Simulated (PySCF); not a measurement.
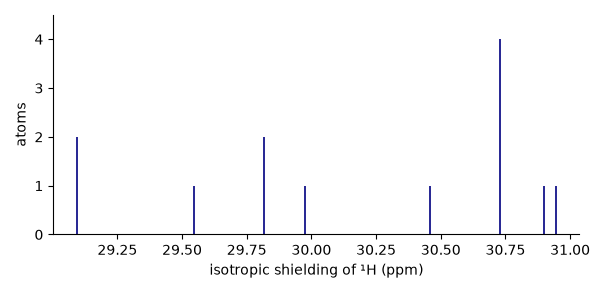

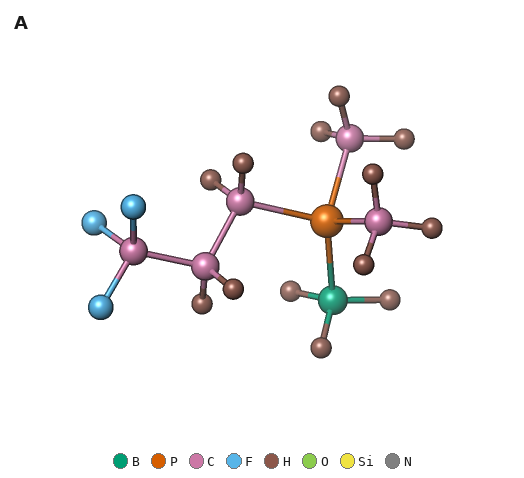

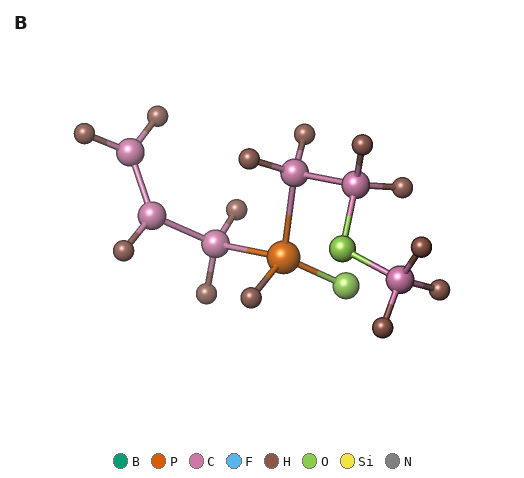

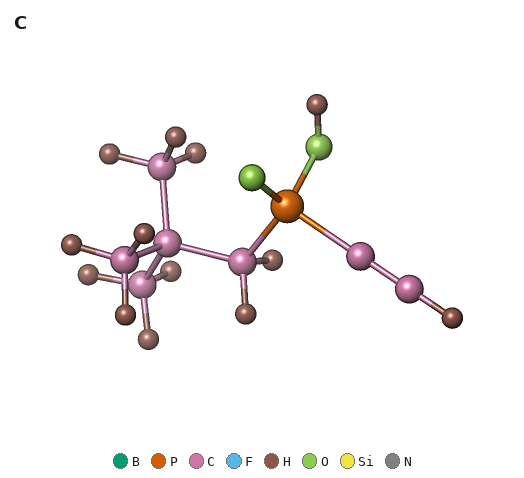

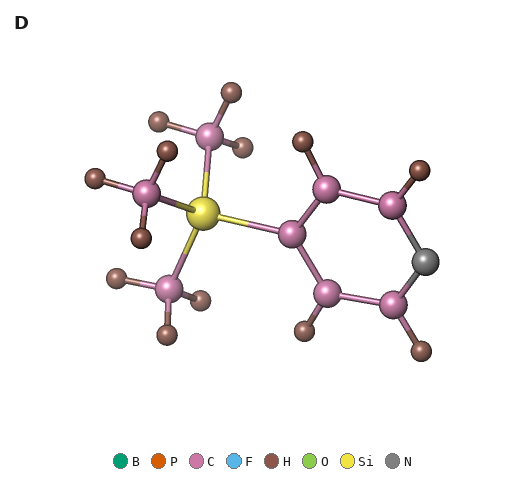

The sticks are computed shieldings of one of the molecules, for one fixed geometry (GFN2-xTB) with near-equal lines merged to their mean. Low shielding means a high chemical shift. Method: GIAO PBE0/pcSseg-1 NMR shielding, non-relativistic, gas phase (PySCF 2.14.0).

Question: Match the spectrum to a structure.

Answer: C, `C#C[P@@](=O)(O)CC(C)(C)C`. Its 13 H atoms give lines at 29.09 (2 atoms), 29.55, 29.82 (2 atoms), 29.97, 30.46, 30.73 (4 atoms), 30.90, 30.94 ppm.

The geometry is semi-empirical. Around B, P such bond lengths and angles can be off by a tenth of an ångström or more and by several degrees, and values that hang on the shape move with them.

Cost: 4 timed runs behind this (PBE0/pcSseg-1 NMR shielding; inputs of 22 to 23 atoms) took 49 to 61 s of wall time each, on one thread (processor not recorded).
